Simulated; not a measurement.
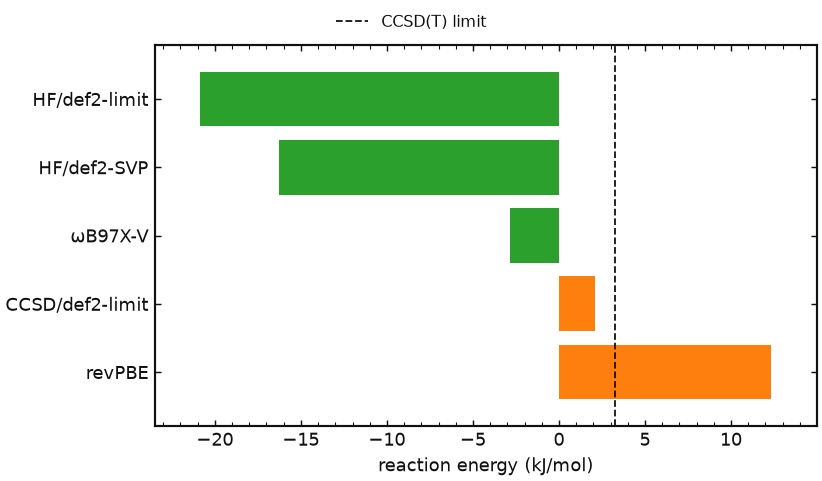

Electronic reaction energy of GeSi₂H₈ ([SiH3][SiH2][GeH3]) + CH₄O (CO) → CH₆GeO (C[O][GeH3]) + Si₂H₆ ([SiH3][SiH3]) (SMILES in brackets) at several levels (functionals in def2-TZVPP unless a basis is named), isolated molecules at PBE0-D4 triple-zeta geometries, minima by their frequencies, no zero-point or thermal terms. The line is frozen-core CCSD(T) at the basis limit (MP2 extrapolated from triple and quadruple zeta, plus CCSD(T) less MP2 in a smaller set). No dispersion term is added to revPBE. The distance of HF/def2-SVP to the limit includes basis error. The limit lies 5.0 kJ/mol from CCSD(T)/def2-TZVPP, so the line itself is uncertain by a part of that.

What do zero-point energy and temperature add?

Zero-point change −6.4 kJ/mol; at 298.15 K and 1 bar the CCSD(T) limit plus thermal terms gives an enthalpy of reaction of −4.8 and a free energy of 1.6 kJ/mol (harmonic PBE0-D4 modes, ideal gas).

Which level comes closest to the line (CCSD(T) limit), and which misses most?

Closest CCSD/def2-limit (2.1 kJ/mol), against 3.2 kJ/mol; farthest HF/def2-limit (−20.8 kJ/mol).

Caveats: no scalar relativity up to krypton; outer-core shells are correlated without core-valence functions, which makes the correlated values less sure.
